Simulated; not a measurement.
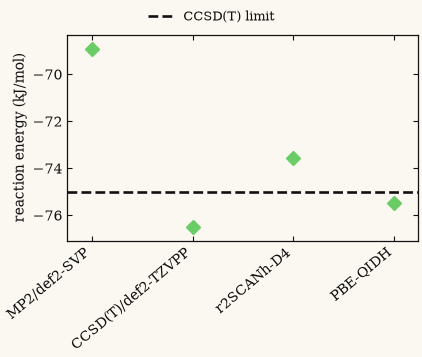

Electronic reaction energy of Si₂H₄OClF (O[SiH](Cl)[SiH2]F) + SnH₂O₂ClF ([OH][Sn]([OH])([F])[Cl]) → Si₂H₄OF₂ (O[SiH](F)[SiH2]F) + SnH₂O₂Cl₂ ([OH][Sn]([OH])([Cl])[Cl]) (SMILES in brackets) at several levels (functionals in def2-TZVPP unless a basis is named), isolated molecules at PBE0-D4 triple-zeta geometries, minima by their frequencies, no zero-point or thermal terms. The line is frozen-core CCSD(T) at the basis limit (MP2 extrapolated from triple and quadruple zeta, plus CCSD(T) less MP2 in a smaller set). PBE-QIDH holds a correlation term that converges slowly with the basis, so part of the distance to the limit is basis error. No dispersion term is added to PBE-QIDH. The distance of MP2/def2-SVP and CCSD(T)/def2-TZVPP to the limit includes basis error. Core potentials past Kr.

Q: What do zero-point energy and temperature add?

A: Zero-point change 1.2 kJ/mol; at 298.15 K and 1 bar the CCSD(T) limit plus thermal terms gives an enthalpy of reaction of −73.9 and a free energy of −73.5 kJ/mol (harmonic PBE0-D4 modes, ideal gas).

Q: Which level comes closest to the line (CCSD(T) limit), and which misses most?

A: Closest PBE-QIDH (−75.5 kJ/mol), against −75.0 kJ/mol; farthest MP2/def2-SVP (−68.9 kJ/mol).

Note: outer-core shells are correlated without core-valence functions, which makes the correlated values less sure; spin-orbit coupling is left out, and with Sn it can shift these values; one conformer of each flexible molecule.
